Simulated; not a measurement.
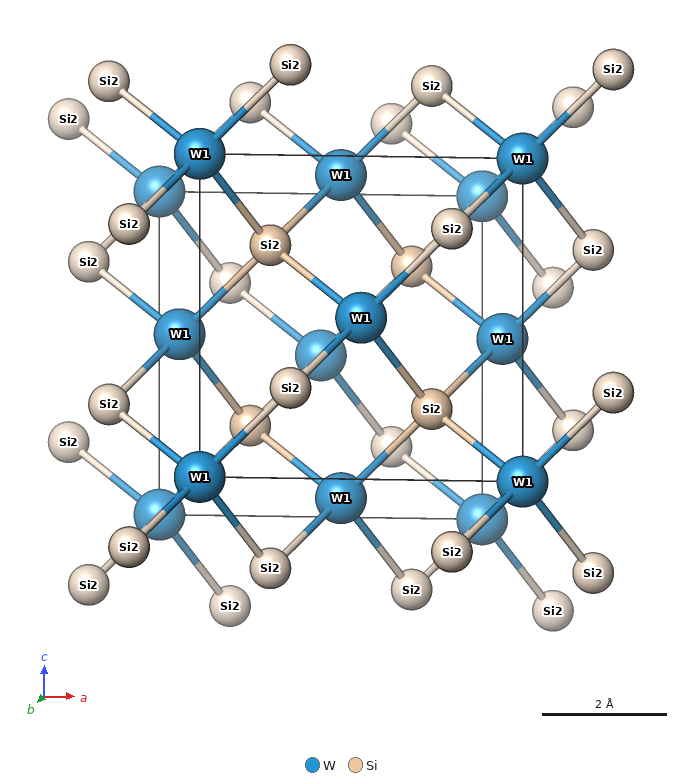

**Figure 1.** The structure (ball-and-stick view of the cell 4 times as large as that of the calculation, set on its symmetry axes, seen at an oblique angle; neighbours outside the cell are drawn fainter; atoms are numbered from 1 in the order of the input). Near neighbours in the crystal (not all of them lie inside the picture): W has 4 Si at 2.27 Å; Si has 4 W at 2.27 Å.

Single-point calculation, with input and output: WSi

System: WSi (F-43m, 2 atoms in the cell).
Method: DFT PBE, scalar-relativistic, plane waves, PAW, spin-polarised.

The structure was built on a prototype by a generator; it need not be a known phase. Figures and captions count atoms from 1; the log counts them from 0 in places.

## Input
```yaml
crystal:
  lattice:
    - [0.0, 2.6254380617, 2.6254380617]
    - [2.6254380617, 0.0, 2.6254380617]
    - [2.6254380617, 2.6254380617, 0.0]
  atoms:
    - { symbol: W, position: [0.0, 0.0, 0.0], spin: 1.0 }
    - { symbol: Si, position: [0.25, 0.25, 0.25] }
basis:
  ecutwfc: 420
kpoints:
  mp_grid: { grid: [6, 6, 6] }
hamiltonian:
  xc: pbe
scf:
  occupations: { method: gaussian, width: 0.1 }
  lower_state_search: "off"
output:
  forces: true
  stress: true
  eigenvalues: true
  populations: true
magnetization:
  spin_polarized: true
```

Hardware: 1 thread of Intel Xeon @ 2.70GHz, 189 GiB of memory available, shared host.

Command:
```bash
dft run input.yaml --threads 1 --pin off --max-ram 2560MiB --backend cpu --events-out ev --progress --plain --runs-dir out
```

## Log
```
Engine: dft, x86_64-unknown-linux-gnu
Pseudopotentials: kind: paw
Pseudopotential: W, paw, valence charge 14, recommended cutoff 420 eV (normal), W.paw
Pseudopotential: Si, paw, valence charge 4, recommended cutoff 420 eV (normal), Si.paw
Functional definition: PBE
  parameter kappa = 0.804
  parameter beta = 0.06672455060314922
  exchange = pbe_x(kappa = kappa, mu = beta*pi^2/3)
  correlation = pbe_c(beta = beta)
Crystal: 2 atoms, lattice volume = 36.194 Å³
Basis set: ecut = 420 eV, 725 PW (Γ), exchange–correlation on 50×50×50 points (8 copies of the dense FFT grid, shifted against one another)
Bands: 14, of which v1, the nominal top of the filled ones, is band 9 counted from 1 (8 counted from 0)
Symmetry: 24 space group operations
Space group: F-43m (ITA 216), of the structure as read, at distance tolerance 3.3e-5 Å
Magnetic group: BNS 216.74 (UNI 1576), of the structure as read, at distance tolerance 3.3e-5 Å
k-points: 16 of 216 (time reversal used)
Non-local potential: W, projectors of the file, l = 0: 3, l = 1: 2, l = 2: 2, l = 3: 1
Non-local potential: Si, projectors of the file, l = 0: 2, l = 1: 2, l = 2: 2
PAW form: soft (Blöchl's): semilocal exchange-correlation on the pseudo side does not see the compensation charge
PAW one-centre angular grid: W, 590 points (default); XC on 64 Gauss nodes
PAW one-centre angular grid: Si, 110 points (default); XC on 64 Gauss nodes
Initial density: superposition of atomic densities (chi_scale 0.1, normalization cell)
Starting moments: Σ|m| = 1 μB on 1 of 2 sites
Initial wavefunctions: pseudopotential atomic-orbital guess
Functional: x = pbe(κ = 0.804, μ = 0.2195149727645171), c = pbe(β = 0.06672455060314922)
SCF iter   1: F=—  HF=-11017.375019 eV  |F-HF|=—  |Δ(HF+E_count)|=         —  Δρ=4.26e-2 (↑4.26e-2 ↓3.19e-2)  dr2=1.17e0  dr2_m=2.17e-1  M=0.371 μB ∫|m|=0.391 μB  β_m=0.30  ethr=3.10e-3  ⟨swp⟩=5.5  Hψ=2755  notcnv=0
preconditioner: auto → Kerker (q_TF=auto, 2.428 Å⁻¹)  [metal: Δε(μ)=0.043 eV  Ē_g=7.988 eV  σ=0.100 eV  W_gap=0.23  n_scr=14 (ndim 8)  ℏωp=19.5 eV  f_vac=0.000  D(μ)=1.77/eV (n_scr^D=14)]
spin=Collinear: Kerker preconditioning applied to the charge; magnetization (m = ρ↑ − ρ↓) channel mixes plain (no charge-response kernel on spin).
SCF iter   2: F=—  HF=-11017.220154 eV  |F-HF|=—  |Δ(HF+E_count)|=   1.55e-1  Δρ=2.97e-2 (↑2.97e-2 ↓2.45e-2)  dr2=5.67e-1  dr2_m=1.18e-1  M=0.327 μB ∫|m|=0.346 μB  β_m=0.30  ethr=3.10e-3  ⟨swp⟩=1.6  Hψ=769  notcnv=0  defer=3
SCF iter   3: F=—  HF=-11017.100333 eV  |F-HF|=—  |Δ(HF+E_count)|=   1.20e-1  Δρ=1.78e-2 (↑1.18e-2 ↓1.78e-2)  dr2=6.98e-2  dr2_m=6.45e-2  M=0.287 μB ∫|m|=0.306 μB  β_m=0.30  ethr=3.10e-3  ⟨swp⟩=2.2  Hψ=740  notcnv=0  defer=3
SCF iter   4: F=—  HF=-11017.091473 eV  |F-HF|=—  |Δ(HF+E_count)|=   8.86e-3  Δρ=1.10e-2 (↑1.10e-2 ↓1.05e-2)  dr2=2.64e-3  dr2_m=3.77e-2  M=0.254 μB ∫|m|=0.270 μB  β_m=0.30  ethr=3.88e-4  ⟨swp⟩=2.4  Hψ=882  notcnv=0  defer=12
SCF iter   5: F=—  HF=-11017.097811 eV  |F-HF|=—  |Δ(HF+E_count)|=   6.34e-3  Δρ=8.31e-3 (↑8.31e-3 ↓7.99e-3)  dr2=1.44e-3  dr2_m=2.15e-2  M=0.232 μB ∫|m|=0.246 μB  β_m=0.30  ethr=1.47e-5  ⟨swp⟩=1.7  Hψ=523  notcnv=0  defer=12
SCF iter   6: F=—  HF=-11017.102292 eV  |F-HF|=—  |Δ(HF+E_count)|=   4.48e-3  Δρ=6.18e-3 (↑6.18e-3 ↓6.14e-3)  dr2=3.88e-5  dr2_m=1.26e-2  M=0.212 μB ∫|m|=0.224 μB  β_m=0.30  ethr=8.02e-6  ⟨swp⟩=2.4  Hψ=709  notcnv=0  defer=12
SCF iter   7: F=—  HF=-11017.104648 eV  |F-HF|=—  |Δ(HF+E_count)|=   2.36e-3  Δρ=4.79e-3 (↑4.76e-3 ↓4.79e-3)  dr2=1.51e-5  dr2_m=7.56e-3  M=0.194 μB ∫|m|=0.204 μB  β_m=0.30  ethr=2.15e-7  ⟨swp⟩=2.5  Hψ=738  notcnv=0  defer=12
Mixer restart at iter 7: flushing history
spin-set hold released at iteration 7 (site moments contracting): the magnetisation degrees of freedom join the quasi-Newton model from the next iteration; the mixer history was flushed
SCF iter   8: F=—  HF=-11017.106192 eV  |F-HF|=—  |Δ(HF+E_count)|=   1.54e-3  Δρ=3.78e-3 (↑3.76e-3 ↓3.78e-3)  dr2=1.09e-5  dr2_m=4.70e-3  M=0.178 μB ∫|m|=0.187 μB  β_m=0.61  ethr=8.39e-8  ⟨swp⟩=2.6  Hψ=817  notcnv=0  defer=12
SCF iter   9: F=—  HF=-11017.109644 eV  |F-HF|=—  |Δ(HF+E_count)|=   3.45e-3  Δρ=1.00e-3 (↑1.00e-3 ↓9.89e-4)  dr2=1.71e-6  dr2_m=3.29e-4  M=0.101 μB ∫|m|=0.106 μB  β_m=0.82  ethr=6.06e-8  ⟨swp⟩=3.0  Hψ=902  notcnv=0  defer=12
SCF iter  10: F=—  HF=-11017.110448 eV  |F-HF|=—  |Δ(HF+E_count)|=   8.04e-4  Δρ=4.49e-4 (↑4.49e-4 ↓4.42e-4)  dr2=1.63e-7  dr2_m=6.57e-5  M=0.052 μB ∫|m|=0.054 μB  β_m=0.91  ethr=9.48e-9  ⟨swp⟩=4.3  Hψ=1149  notcnv=0  defer=12
SCF iter  11: F=—  HF=-11017.110715 eV  |F-HF|=—  |Δ(HF+E_count)|=   2.68e-4  Δρ=6.42e-5 (↑4.91e-5 ↓6.42e-5)  dr2=2.18e-7  dr2_m=9.70e-7  M=0.006 μB ∫|m|=0.006 μB  β_m=0.96  ethr=9.08e-10  ⟨swp⟩=4.0  Hψ=1194  notcnv=0  defer=12
iter 12 did not close the SCF: its close was put off for a magnetic moment that had not settled (scf_convergence_deferred on its scf_iter line)
SCF iter  12: F=-11017.110719 eV  HF=-11017.110719 eV  |F-HF|=1.08e-8  |Δ(HF+E_count)|=   3.43e-6  Δρ=8.10e-6 (↑5.62e-6 ↓8.10e-6)  dr2=2.39e-8  dr2_m=1.23e-8  M=-0.000 μB ∫|m|=0.001 μB  β_m=0.98  ethr=5.56e-10  ⟨swp⟩=5.7  Hψ=2484  notcnv=0
iter 13 did not close the SCF: its close was put off for a magnetic moment that had not settled (scf_convergence_deferred on its scf_iter line)
SCF iter  13: F=-11017.110719 eV  HF=-11017.110719 eV  |F-HF|=9.09e-11  |Δ(HF+E_count)|=   3.40e-8  Δρ=2.31e-6 (↑2.31e-6 ↓1.54e-6)  dr2=3.40e-9  dr2_m=7.19e-10  M=-0.000 μB ∫|m|=0.000 μB  β_m=0.99  ethr=1.33e-10  ⟨swp⟩=2.0  Hψ=1460  notcnv=0
SCF iter  14: F=-11017.110719 eV  HF=-11017.110719 eV  |F-HF|=6.55e-11  |Δ(HF+E_count)|=   2.34e-9  Δρ=6.18e-7 (↑5.27e-7 ↓6.18e-7)  dr2=6.94e-10  dr2_m=1.48e-11  M=-0.000 μB ∫|m|=0.000 μB  ethr=1.89e-11  ⟨swp⟩=1.5  Hψ=1288  notcnv=0
WARN: the starting moments were not kept: the SCF closed with an absolute magnetisation of 2.2e-5 μB, where they sum to 1 μB in size (1 site). That is at most 0.1 of that sum. Measured as dr2_m measures the in/out step, that magnetisation stands 9.1e-11 eV from none, at or under the dr2_threshold of 1.0e-7 eV: it is no larger than a step whose dr2_m would equal this threshold. The system may hold no moment; this SCF shows only that its start led to no more than that. To try another start: raise the starting moments (crystal.atoms[].spin, magnetization.per_species, magnetization.initial_magnetization, or on a non-collinear deck that types none of these the spinor_matrix: blocks that start its atoms; where the total moment is fixed, keep their sum and leave initial_magnetization as it is; typed ones take the place of any that the run laid by itself, positive ones on a crystal's lanthanoids without a Hubbard term where scf.initial_density.shell_occupations: [] is typed) or, if the notice of its spin-set hold's release reads "site moments contracting" or "site moments show no strong build", lengthen the hold (scf.mixing.spin_hold: { on: { confirm: 4 } }). Each may lead to a state that holds a moment. A second SCF, from the converged charge density, with the starting moments and any scf.initial_density.shell_occupations laid on it anew, would have followed, and was not run: the deck does not ask for one (magnetization.retry_lost_moments is false, the default). To let it run, set magnetization.retry_lost_moments: true and run the deck again, where that key's refused combinations let it; where memory then withholds it, that run's warning says so.
SCF 1 converged in 14 iterations: F = -11017.110719 eV  dr2 = 6.94e-10
  greatest PAW one-centre occupation: 0.999 electrons in one spin orbital (limit 2), on the W atom at site 0 (counted from 0), in its partial waves of l = 0
```

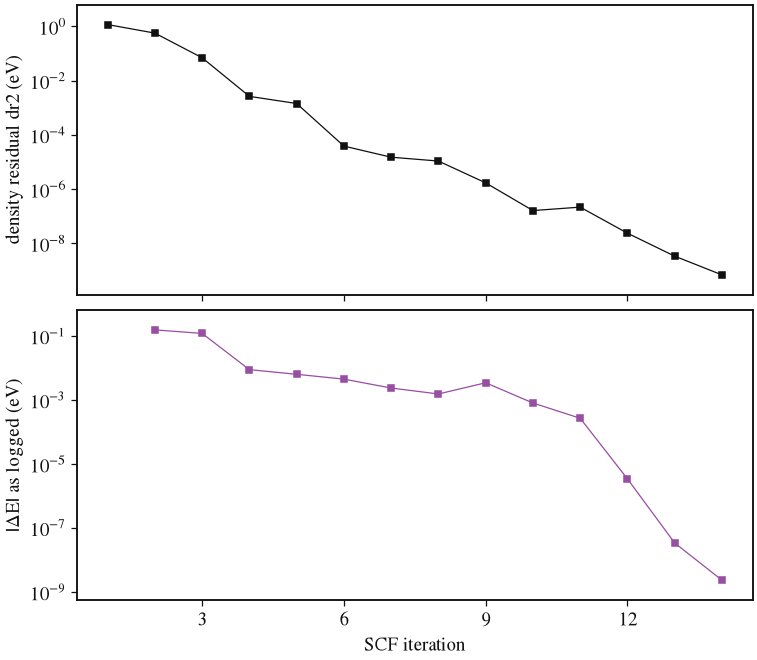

**Figure 2.** Convergence of the self-consistent field: density residual dr2 and size of the energy change against the SCF iteration. The residual falls almost steadily, with no more than small rises.

```
SCF converged after 14 iterations
Magnetization: -0.0000 μB (9.0000 up, 9.0000 down)
Absolute magnetization: 0.0000 μB (∫|ρ↑−ρ↓|, with the PAW one-centre terms)
Spin contamination: 0.0000 ħ² per cell (⟨S²⟩ above its minimum at these occupations)
Per-site moments (μB) at R_I (Å): [(-1.1543434163146706e-5, 0.9378996237165954), (-8.439058213260681e-7, 0.9378996237165954)]
Free energy (F): -11017.110719 eV
Harris-Foulkes:  -11017.110719 eV  (|F-HF|=6.55e-11)
Internal energy: -11017.098121 eV  (E = F + TS)
E sigma→0 (E₀):  -11017.104420 eV
Entropy (-TS):   -0.012598 eV (-6.299 meV/atom)
Fermi energy:    12.591448 eV
--- Per-component energies (eV) ---
  E_band       = -182.524540
  E_kinetic    = 497.143042
  E_local      = -1085.882812  (includes V_loc(G=0)·N_el)
  E_nonlocal   = 33.104312
  E_hartree    = 394.465763
  E_xc         = -323.148720
  E_vxc        = -286.747778  (∫ρ·V_xc dr)
  E_paw        = -9076.865191  (= ΣΔE_a)
  E_vpaw       = -129.073222  (= ΣTr[D̂ρ^β])
  E_aug_tail   = -0.000065  (compensation charges beyond the density's cutoff)
  E_ewald      = -1455.914449
  E_smearing   = -0.012598  (= −TS)
  E_closure    = 0.000000  (closes the sum)
  Σ components = -11017.110719   (vs F -11017.110719, Δ=0.00e0)
--- Forces (eV/Å), atoms counted from 1 ---
  atom   1  W      0.00000000    -0.00000000    -0.00000000
  atom   2  Si     0.00000000    -0.00000000     0.00000000
  max |Σ_I F_I| component: 4.35e-16 eV/Å
--- Stress (GPa, compression-positive) ---
       29.090082      -0.000000      -0.000000
       -0.000000      29.090082       0.000000
       -0.000000       0.000000      29.090082
  P = ⅓ Tr σ = 29.0901 GPa (290.901 kbar)
--- Band table (eV; the first three rows and the last of 32) ---
  k-point 0 ↑: bands = ["-60.8623", "-25.2200", "-25.2200", "-25.2200", "2.2657", "9.4498", "9.4498", "9.4498", "12.4273", "12.4273", "19.0339", "20.3463", "20.3463", "20.3463"]
  k-point 1 ↑: bands = ["-60.8617", "-25.2418", "-25.2232", "-25.2232", "2.7319", "9.1166", "9.6456", "9.6456", "12.3187", "12.3187", "18.3070", "20.1165", "20.6301", "20.6301"]
  k-point 2 ↑: bands = ["-60.8605", "-25.2853", "-25.2297", "-25.2297", "3.8427", "8.6527", "9.8726", "9.8726", "12.6099", "12.6099", "15.1022", "19.1613", "19.1613", "19.7244"]
  k-point 15 ↓: bands = ["-60.8591", "-25.2931", "-25.2643", "-25.2524", "5.5393", "8.1189", "10.2878", "10.7745", "12.1626", "12.8293", "13.6975", "15.2131", "16.9265", "22.9121"]
--- Löwdin populations: 2 sites ---
  site symbol       q [e]    m [muB]
     0      W     13.7208    -0.0000
     1     Si      4.1638     0.0000
  spilling = 0.006411 (of n_electrons = 18.000000)
```

## File populations.tsv
```
# site	symbol	l	j	q_up	q_dn
# orbitals = lowdin
# n_electrons = 18.000000
# spilling = 0.006411
0	W	0_5S	-	0.960324	0.960324
0	W	0_6S	-	0.299320	0.299321
0	W	1_5P	-	2.973739	2.973739
0	W	2_5D	-	2.627014	2.627034
1	Si	0_3S	-	0.635743	0.635742
1	Si	1_3P	-	1.446154	1.446154
```

## Results in brief

| quantity | value |
| --- | --- |
| outcome | converged |
| space group (tolerance 0.01 Å) | F-43m (216) |
| electrons treated | 18 |
| free energy | −11017.1107 eV |
| Fermi energy | 12.591 eV |
| gap on the k-point mesh | none (metallic) |
| net moment of the cell | 0.00 μB |
| integrated absolute moment | 0.00 μB |
| pressure | 29.09 GPa |
| largest force (length of the vector) | under 0.001 eV/Å |
| wall time | 3.6 s |
| peak memory | 0.32 GiB |

The program warns: some starting moments were not kept. Spin–orbit coupling is left out, which matters for W. The cell is under a pressure of 29 GPa at this level, so it is not at its equilibrium volume.
